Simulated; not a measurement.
**A series of single points on AcAs**

System: AcAs (F-43m, 2 atoms in the cell).
Method: DFT PBE, scalar-relativistic, plane waves, PAW, no spin polarisation.

The 5 runs differ only in the geometry, by an even scaling of the cell at fixed fractional positions. The structure was built on a prototype by a generator; it need not be a known phase.

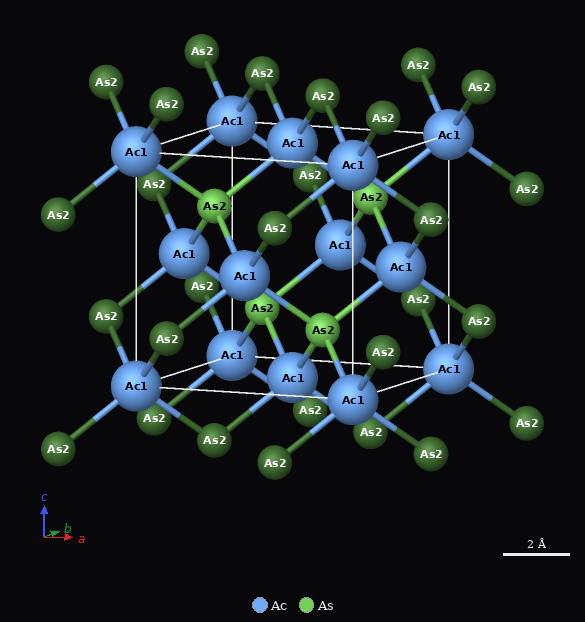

Figure 1. The structure of run 3 (ball-and-stick view of the cell 4 times as large as that of the calculation, set on its symmetry axes, seen slightly off an axis; neighbours outside the cell are drawn fainter; atoms are numbered from 1 in the order of the input).

### Input of run 3
```yaml
crystal:
  lattice:
    - [0.0, 3.613838237, 3.613838237]
    - [3.613838237, 0.0, 3.613838237]
    - [3.613838237, 3.613838237, 0.0]
  atoms:
    - { symbol: Ac, position: [0.0, 0.0, 0.0] }
    - { symbol: As, position: [0.25, 0.25, 0.25] }
basis:
  ecutwfc: 600
  ecutrho_ratio: 5
kpoints:
  mp_grid: { grid: [6, 6, 6] }
hamiltonian:
  xc: pbe
scf:
  occupations: { method: gaussian, width: 0.05 }
output:
  forces: true
  stress: true
  eigenvalues: true
```

Command:
```bash
dft run input.yaml --threads 4 --pin off --max-ram 6144MiB --backend cpu --events-out ev --progress --plain --runs-dir out
```

Lattice vectors (Å) and fractional positions of run 3:
```
   0.000000    3.613838    3.613838
   3.613838    0.000000    3.613838
   3.613838    3.613838    0.000000
Ac  0.000000  0.000000  0.000000
As  0.250000  0.250000  0.250000
```

Run 2 differs from it as follows:
```diff
-    - [0.0, 3.613838237, 3.613838237]
-    - [3.613838237, 0.0, 3.613838237]
-    - [3.613838237, 3.613838237, 0.0]
+    - [0.0, 3.5525749063, 3.5525749063]
+    - [3.5525749063, 0.0, 3.5525749063]
+    - [3.5525749063, 3.5525749063, 0.0]
```

### Results, with one run withheld

| run | volume per atom (Å³) | free energy per atom, from the lowest run given (meV) | pressure (GPa) | gap on the mesh (eV) |
| --- | --- | --- | --- | --- |
| 1 | 43.846 | 0.00 | −0.01 | 1.09 |
| 2 | 44.836 | ? | ? | ? |
| 3 | 47.196 | 27.22 | −2.44 | 1.04 |
| 4 | 49.680 | 75.51 | −3.73 | 0.99 |
| 5 | 51.160 | 112.87 | −4.34 | 0.96 |

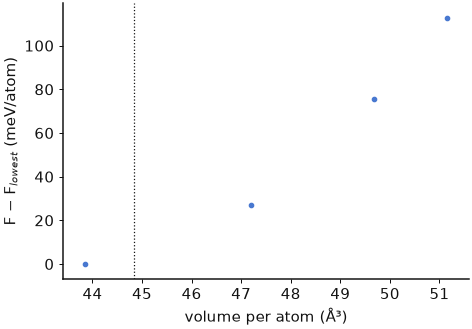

Figure 2. Free energy per atom of the runs given; the dotted line marks run 2.

Fit the runs given and predict run 2.

A quadratic polynomial in V^(−2/3) (the Birch–Murnaghan form), fitted to the 4 runs given, misses them by under 0.01 meV per atom. With x = V^(−2/3) − 0.07589 Å⁻², it reads F = 37.646 − 16553 x + 1.8196e+06 x² (meV per atom). At run 2 it gives 2.64 meV per atom, and the run itself gives 2.64. The slope of the fit gives a pressure −dF/dV of −0.83 GPa there, and the run prints −0.83 GPa. The fit has no minimum inside this range. The gap on the mesh goes, without turning, from 1.09 eV in run 1 to 0.96 eV in run 5; run 2 has 1.08 eV. These are gaps of this functional on this mesh, which can miss the band edges; they aren't the measured gap.

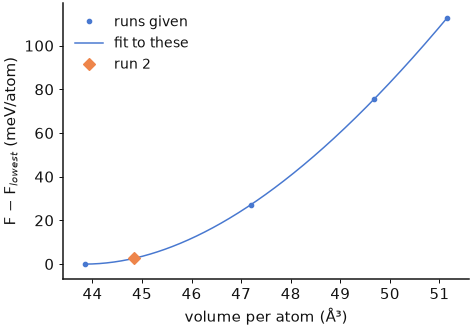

Figure 3. The fit and the withheld run.

### Output, shortened to warnings, some set-up lines, iterations and results (run 2)
```
Basis set: ecut = 600 eV, 2975 PW (Γ), exchange–correlation on 90×90×90 points (8 copies of the dense FFT grid, shifted against one another)
Symmetry: 24 space group operations
k-points: 16 of 216 (time reversal used)
Initial density: superposition of atomic densities (chi_scale 0.1, normalization cell, long waves kept (reshape's long-wave potential 0.00 eV rms))
[...]
SCF iter   1: F=—  HF=-20893.486581 eV  |F-HF|=—  |Δ(HF+E_count)|=         —  Δρ=3.84e-2  dr2=1.88e0  ethr=3.10e-3  ⟨swp⟩=10.7  Hψ=2273  notcnv=0
SCF iter   2: F=—  HF=-20892.859650 eV  |F-HF|=—  |Δ(HF+E_count)|=   6.27e-1  Δρ=1.52e-2  dr2=2.94e-1  ethr=3.10e-3  ⟨swp⟩=4.9  Hψ=897  notcnv=0
SCF iter   3: F=—  HF=-20892.798472 eV  |F-HF|=—  |Δ(HF+E_count)|=   6.12e-2  Δρ=6.90e-3  dr2=4.56e-2  ethr=8.17e-4  ⟨swp⟩=3.2  Hψ=565  notcnv=0
SCF iter   4: F=—  HF=-20892.789964 eV  |F-HF|=—  |Δ(HF+E_count)|=   8.51e-3  Δρ=1.44e-3  dr2=1.89e-3  ethr=1.27e-4  ⟨swp⟩=3.1  Hψ=653  notcnv=0
SCF iter   5: F=—  HF=-20892.790609 eV  |F-HF|=—  |Δ(HF+E_count)|=   6.45e-4  Δρ=2.99e-4  dr2=4.30e-5  ethr=5.25e-6  ⟨swp⟩=2.0  Hψ=544  notcnv=0
SCF iter   6: F=—  HF=-20892.790727 eV  |F-HF|=—  |Δ(HF+E_count)|=   1.18e-4  Δρ=9.94e-5  dr2=4.42e-6  ethr=1.19e-7  ⟨swp⟩=2.0  Hψ=544  notcnv=0
SCF iter   7: F=-20892.790730 eV  HF=-20892.790730 eV  |F-HF|=5.20e-8  |Δ(HF+E_count)|=   3.19e-6  Δρ=9.68e-6  dr2=5.03e-8  ethr=2.78e-10  ⟨swp⟩=8.8  Hψ=2446  notcnv=0
SCF 1 converged in 7 iterations: F = -20892.790730 eV  dr2 = 5.03e-8
SCF converged after 7 iterations
Free energy (F): -20892.790730 eV
Harris-Foulkes:  -20892.790730 eV  (|F-HF|=5.20e-8)
Internal energy: -20892.790730 eV  (E = F + TS)
E sigma→0 (E₀):  -20892.790730 eV
Fermi energy:    7.520052 eV
--- Per-component energies (eV) ---
  E_band       = -1002.362618
  E_kinetic    = 498.151705
  E_local      = -6169.372414  (includes V_loc(G=0)·N_el)
  E_nonlocal   = -40.069690
  E_hartree    = 2607.471174
  E_xc         = -696.611858
  E_vxc        = -300.933754  (∫ρ·V_xc dr)
  E_paw        = -13486.203912  (= ΣΔE_a)
  E_vpaw       = -205.070446  (= ΣTr[D̂ρ^β])
  E_aug_tail   = 0.000649  (compensation charges beyond the density's cutoff)
  E_ewald      = -3606.156384
  E_smearing   = -0.000000  (= −TS)
  E_closure    = 0.000000  (closes the sum)
  Σ components = -20892.790730   (vs F -20892.790730, Δ=0.00e0)
--- Forces (eV/Å), atoms counted from 1 ---
  atom   1  Ac     0.00000000     0.00000000    -0.00000000
  atom   2  As    -0.00000000     0.00000000    -0.00000000
  max |Σ_I F_I| component: 1.32e-16 eV/Å
--- Stress (GPa, compression-positive) ---
       -0.826789       0.000000      -0.000000
       -0.000000      -0.826789       0.000000
       -0.000000       0.000000      -0.826789
  P = ⅓ Tr σ = -0.8268 GPa (-8.268 kbar)
```

Notes: Spin–orbit coupling is left out, which matters for Ac.

Time and hardware: 5 timed runs behind this (PBE single point; inputs of 2 atoms) took 3.1 to 3.7 s of wall time each (median 3.2 s), on 4 threads of Arm Neoverse N1. The hosts were shared, and the program was a development build.
